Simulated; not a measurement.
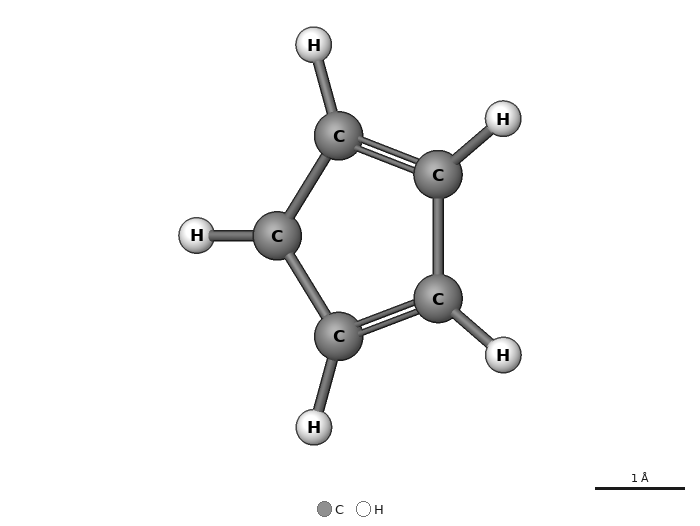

The structure as it stands in the input.

The calculation was set up as follows.

```yaml
crystal:
  periodic: [false, false, false]
  atoms:
    - {symbol: C, position_ang: [-0.093534, 0.500195, -1.083874]}
    - {symbol: C, position_ang: [-0.154899, -0.877159, -0.800190]}
    - {symbol: C, position_ang: [-0.002210, -1.042315, 0.589327]}
    - {symbol: C, position_ang: [0.153542, 0.232978, 1.164403]}
    - {symbol: C, position_ang: [0.097090, 1.186305, 0.130319]}
    - {symbol: H, position_ang: [-0.178352, 0.953677, -2.066675]}
    - {symbol: H, position_ang: [-0.295329, -1.672479, -1.525780]}
    - {symbol: H, position_ang: [-0.004231, -1.987377, 1.123729]}
    - {symbol: H, position_ang: [0.292798, 0.444238, 2.220203]}
    - {symbol: H, position_ang: [0.185123, 2.261948, 0.248536]}
basis:
  gaussian: {orbitals: def2-SVP}
total_charge: -1
magnetization: {spin_polarized: true, initial_magnetization: 0}
hamiltonian: {xc: {name: revPBE}}
md: {timestep: 2 fs, n_steps: 50, ensemble: nve, temperature: 300, initial_velocities: maxwell_boltzmann, seed: 574}
```

It was started with:

```sh
dft run in.yaml --threads 2 --pin off --events-out ev --progress --plain --max-ram 32768MiB --backend cpu
```

What the program printed (its end):

```
mean field -5260.47019286 eV, -193.3187139127 hartree, gradient 2.2e-5 eV, S^2 0.000000; 1 other end points of the search recorded, 0 dependent functions left out
the calculation of the forces begins
reference -5260.47023050 eV, -193.3187152960 hartree; 18, 18 occupied and 77, 77 virtual orbitals, 1080 factors
md step    50: t =   100.00 fs  T =   172.0 K  F+E_penalty+E_count = -5260.47019286 eV  E_kin = 0.177902 eV  conserved = -5260.29229110 eV  (32 SCF iters)
Total energy: -5260.47023050 eV, -193.3187152960 hartree
Atom 0 at    -0.065903     0.485263    -1.095147 Å, force    -0.484003     1.323871    -0.162408 eV/Å
Atom 1 at    -0.208521    -0.902012    -0.825904 Å, force     1.065598     1.175201     1.594489 eV/Å
Atom 2 at     0.047236    -1.052023     0.594793 Å, force    -0.930990    -0.770201    -0.291938 eV/Å
Atom 3 at     0.165028     0.234486     1.194095 Å, force    -0.233702     0.499020    -1.181345 eV/Å
Atom 4 at     0.069157     1.229219     0.133204 Å, force     0.541997    -1.447285     0.224530 eV/Å
Atom 5 at    -0.136641     1.021977    -2.073420 Å, force     0.009149    -0.444356     0.113523 eV/Å
Atom 6 at    -0.349432    -1.684149    -1.542849 Å, force    -0.101248    -0.880996    -0.756857 eV/Å
Atom 7 at    -0.044916    -2.048457     1.110830 Å, force     0.082438     0.606996    -0.047920 eV/Å
Atom 8 at     0.104304     0.474438     2.254763 Å, force     0.317905    -0.040103     0.582110 eV/Å
Atom 9 at     0.343204     2.296620     0.238099 Å, force    -0.267145    -0.022147    -0.074184 eV/Å
Dipole moment:    -0.014949    -0.012487    -0.014489 e Å
```

Self-consistency was reached.

The calculation behind this (10 atoms in its input) took 2.5 min on 2 threads (processor not recorded). The program was a development build.
